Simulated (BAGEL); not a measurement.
# C2H4O2 (SMILES C=C(O)O) at B3LYP/6-31G(d) (density fitting with qzvpp-jkfit, spherical functions)

Aim: the energy change on altering one bond length of C2H4O2 at B3LYP/6-31G* (density fitting with qzvpp-jkfit, spherical functions), from 2 runs. 

Program for the calculation: BAGEL 1.2.2.

9 further runs of the same task are left out: 9 set aside as unsound or not needed.

### Step 1. Starting point

The species is C2H4O2 (8 atoms), meant as a singlet with charge 0. As SMILES, `C=C(O)O`. The coordinates come from a PBE0-D4/def2-TZVP relaxation. This is one conformer, not always the lowest.

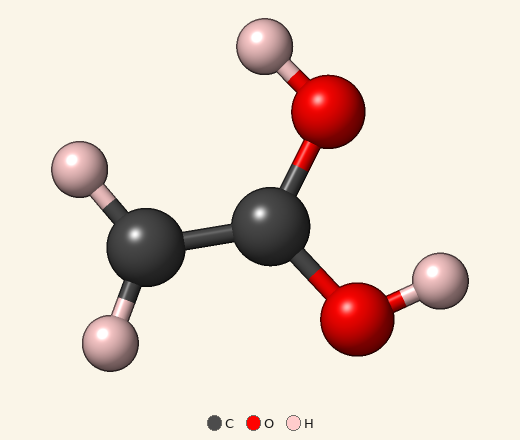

Viewed from a chosen angle; carbon dark grey, oxygen red, hydrogen pink.

### Step 2. A single-point energy at B3LYP/6-31G(d) (density fitting with qzvpp-jkfit, spherical functions)

calc.json

```json
{ "bagel" : [

{
  "title" : "molecule",
  "basis" : "6-31gs.json",
  "df_basis" : "qzvpp-jkfit",
  "angstrom" : true,
  "geometry" : [
    { "atom" : "C", "xyz" : [      -0.861900,       0.309200,      -0.656600 ] },
    { "atom" : "C", "xyz" : [       0.226400,       0.062700,       0.067600 ] },
    { "atom" : "O", "xyz" : [       1.269600,       0.899800,       0.139400 ] },
    { "atom" : "O", "xyz" : [       0.450100,      -1.036800,       0.824600 ] },
    { "atom" : "H", "xyz" : [      -0.934000,       1.223000,      -1.225100 ] },
    { "atom" : "H", "xyz" : [      -1.679700,      -0.396100,      -0.683800 ] },
    { "atom" : "H", "xyz" : [       1.929700,       0.505200,       0.718800 ] },
    { "atom" : "H", "xyz" : [      -0.308000,      -1.624300,       0.759300 ] }
  ]
},

{ "title" : "ks", "xc_func" : "b3lyp" },

{ "title" : "print", "file" : "orbitals.molden", "orbitals" : true }

]}
```

The basis set 6-31G* is read from a file made from the Basis Set Exchange's data (not shown).

Launch:

```console
BAGEL_NUM_THREADS=1 BAGEL calc.json > calc.out
```

Log:

```text
* using 1 threads per process

  ===============================================================
  ===============================================================

  *** Geometry ***

  { "atom" : "C", "xyz" : [     -1.628755,      0.584303,     -1.240794 ] },
  { "atom" : "C", "xyz" : [      0.427834,      0.118486,      0.127745 ] },
  { "atom" : "O", "xyz" : [      2.399196,      1.700376,      0.263428 ] },
  { "atom" : "O", "xyz" : [      0.850566,     -1.959268,      1.558268 ] },
  { "atom" : "H", "xyz" : [     -1.765004,      2.311135,     -2.315103 ] },
  { "atom" : "H", "xyz" : [     -3.174173,     -0.748521,     -1.292195 ] },
  { "atom" : "H", "xyz" : [      3.646605,      0.954690,      1.358335 ] },
  { "atom" : "H", "xyz" : [     -0.582036,     -3.069482,      1.434869 ] },

  Number of auxiliary basis functions:      376

  Since a DF basis is specified, we compute 2- and 3-index integrals:
    o Being stored without compression. Storage requirement is 0.012 GB

  Number of basis functions:       64
  Number of electrons      :       32

    * METHOD: MOLECULE                             0.15

  *** Kohn-Sham DFT ***

    * Removing 14321 points whose weight is below 1.00e-10
    * Grid points: 104927

  === Nuclear Repulsion ===
   122.3886022598

       - DIIS with orbital gradients will be used.

  === KS iteration (b3lyp / 6-31gs.json) ===
      0       -198.86578871          0.16139499           0.40
      1       -152.93169188          0.19191931           0.48
      2       -196.38959649          0.19212530           0.34
      3       -217.83441365          0.12533753           0.35
      4       -217.85626235          0.14344933           0.47
      5       -217.71230842          0.14424105           0.46
      6       -219.34024543          0.15248933           0.49
      7       -156.69008940          0.26909888           0.45
      8       -228.08399341          0.05527372           0.44
      9       -228.51764190          0.04343576           0.29
     10       -229.00671357          0.00718204           0.32
     11       -229.02255852          0.00205328           0.34
     12       -229.02350405          0.00080696           0.33
     13       -229.02369778          0.00017896           0.31
     14       -229.02370558          0.00005506           0.45
     15       -229.02370613          0.00003352           0.38
     16       -229.02370641          0.00000676           0.38
     17       -229.02370642          0.00000275           0.33
     18       -229.02370642          0.00000247           0.38
     19       -229.02370642          0.00000024           0.36
     20       -229.02370642          0.00000005           0.38
     21       -229.02370642          0.00000001           0.32
     22       -229.02370642          0.00000001           0.34
    * SCF iteration converged.

    * Permanent dipole moment:
           (    0.026163,     0.658889,    -0.366185) a.u.

    * METHOD: KS                                   9.62

    * METHOD: PRINT                                0.01

  ===============================================================
```

Wall time 11 s (1 thread of Intel Xeon Platinum 8488C (Sapphire Rapids), shared host); peak memory 0.32 GiB.

### Step 3. The distorted shape

input.json

```json
{ "bagel" : [

{
  "title" : "molecule",
  "basis" : "6-31gs.json",
  "df_basis" : "qzvpp-jkfit",
  "angstrom" : "true",
  "geometry" : [
    { "atom" : "C", "xyz" : [   -2.167861,    0.605000,   -1.525640 ] },
    { "atom" : "C", "xyz" : [    0.226400,    0.062700,    0.067600 ] },
    { "atom" : "O", "xyz" : [    1.269600,    0.899800,    0.139400 ] },
    { "atom" : "O", "xyz" : [    0.450100,   -1.036800,    0.824600 ] },
    { "atom" : "H", "xyz" : [   -2.239961,    1.518800,   -2.094140 ] },
    { "atom" : "H", "xyz" : [   -2.985661,   -0.100300,   -1.552840 ] },
    { "atom" : "H", "xyz" : [    1.929700,    0.505200,    0.718800 ] },
    { "atom" : "H", "xyz" : [   -0.308000,   -1.624300,    0.759300 ] }
  ]
},
{
  "title" : "ks",
  "xc_func" : "b3lyp"
},
{
  "title" : "print",
  "file" : "orbitals.molden",
  "orbitals" : "true"
}

]}
```

The basis set 6-31G* is read from a file made from the Basis Set Exchange's data (not shown).

Launch:

```console
BAGEL_NUM_THREADS=1 BAGEL input.json > input.out
```

Log:

```text
* using 1 threads per process

  ===============================================================
  ===============================================================

  *** Geometry ***

  { "atom" : "C", "xyz" : [     -4.096664,      1.143284,     -2.883042 ] },
  { "atom" : "C", "xyz" : [      0.427834,      0.118486,      0.127745 ] },
  { "atom" : "O", "xyz" : [      2.399196,      1.700376,      0.263428 ] },
  { "atom" : "O", "xyz" : [      0.850566,     -1.959268,      1.558268 ] },
  { "atom" : "H", "xyz" : [     -4.232913,      2.870116,     -3.957351 ] },
  { "atom" : "H", "xyz" : [     -5.642082,     -0.189540,     -2.934442 ] },
  { "atom" : "H", "xyz" : [      3.646605,      0.954690,      1.358335 ] },
  { "atom" : "H", "xyz" : [     -0.582036,     -3.069482,      1.434869 ] },

  Number of auxiliary basis functions:      376

  Since a DF basis is specified, we compute 2- and 3-index integrals:
    o Being stored without compression. Storage requirement is 0.012 GB

  Number of basis functions:       64
  Number of electrons      :       32

    * METHOD: MOLECULE                             0.13

  *** Kohn-Sham DFT ***

    * Removing 12137 points whose weight is below 1.00e-10
    * Grid points: 107111

  === Nuclear Repulsion ===
   102.1490969235

       - DIIS with orbital gradients will be used.

  === KS iteration (b3lyp / 6-31gs.json) ===
      0       -192.34116880          0.14554740           0.34
      1       -113.69309167          0.13396496           0.47
      2       -156.12795506          0.18393483           0.34
      3       -204.38667083          0.15220317           0.38
      4       -207.14248968          0.14074104           0.40
      5       -207.44880935          0.14035428           0.37
      6       -208.04911046          0.13542662           0.37
      7       -125.53264859          0.09051690           0.37
      8       -200.79414913          0.16799454           0.51
      9       -200.76485947          0.16812712           0.43
     10       -200.88550659          0.16852527           0.36
     11       -201.49847227          0.16235498           0.32
     12       -200.20503767          0.16376687           0.35
     13       -104.00162670          0.13868370           0.36
     14       -208.72734148          0.13111089           0.40
     15       -208.18204392          0.13446567           0.36
     16       -211.41958891          0.11430730           0.34
     17       -212.87520697          0.10276867           0.42
     18       -213.47463858          0.09776810           0.36
     19       -111.50267291          0.10277274           0.34
     20       -206.92612194          0.14460086           0.34
     21       -207.32019003          0.14309522           0.39
     22       -206.36473782          0.14475023           0.39
     23       -206.24873417          0.14431325           0.43
     24       -202.81247881          0.15415603           0.45
     25       -113.93155516          0.13292200           0.46
     26       -209.14202713          0.12615066           0.46
     27       -210.42707363          0.11824173           0.46
     28       -210.87377280          0.11406080           0.45
     29       -212.11066213          0.10623954           0.46
     30       -222.40576087          0.06416431           0.50
     31       -145.93677581          0.17356296           0.44
     32       -221.32598711          0.09219639           0.42
     33       -228.58352840          0.02589859           0.37
     34       -228.69077867          0.01678809           0.32
     35       -228.76275379          0.00421516           0.43
     36       -228.76820695          0.00080915           0.42
     37       -228.76840381          0.00037260           0.42
     38       -228.76843573          0.00016341           0.45
     39       -228.76844195          0.00003384           0.46
     40       -228.76844229          0.00001111           0.43
     41       -228.76844234          0.00000176           0.42
     42       -228.76844235          0.00000034           0.41
     43       -228.76844235          0.00000022           0.32
     44       -228.76844235          0.00000013           0.35
     45       -228.76844235          0.00000007           0.42
     46       -228.76844235          0.00000003           0.39
     47       -228.76844235          0.00000002           0.36
     48       -228.76844235          0.00000001           0.36
    * SCF iteration converged.

    * Permanent dipole moment:
           (    0.415265,     0.599598,    -0.124465) a.u.

    * METHOD: KS                                  20.17

    * METHOD: PRINT                                0.01

  ===============================================================
```

It took 22 s on 1 thread of Intel Xeon Platinum 8488C (Sapphire Rapids), shared host; peak memory 0.32 GiB.

### Step 4. What came out

At B3LYP/6-31G* (density fitting with qzvpp-jkfit, spherical functions):

```
                                                         quantity          value
                                        first shape: total energy  -229.02371 Eh
                                       first shape: dipole moment         1.92 D
                                         first shape: HOMO energy       -5.65 eV
                                         first shape: LUMO energy        1.60 eV
                                       first shape: HOMO–LUMO gap        7.26 eV
                                    distorted shape: total energy  -228.76844 Eh
                                   distorted shape: dipole moment         1.88 D
                                     distorted shape: HOMO energy       -4.14 eV
                                     distorted shape: LUMO energy       -2.63 eV
                                   distorted shape: HOMO–LUMO gap        1.51 eV
energy change with the C1–C2 bond stretched from 1.330 to 2.927 Å       6.946 eV
```

What this shows: One bond (distorted shape) is far stretched, which a spin-restricted single reference describes badly; a broken-symmetry solution may lie lower. With the C1–C2 bond stretched from 1.330 to 2.927 Å the energy rises by 6.95 eV (670 kJ/mol). The first shape isn't relaxed at this level, so the change isn't measured from a minimum. A restricted reference can't describe the breaking bond well at this length.
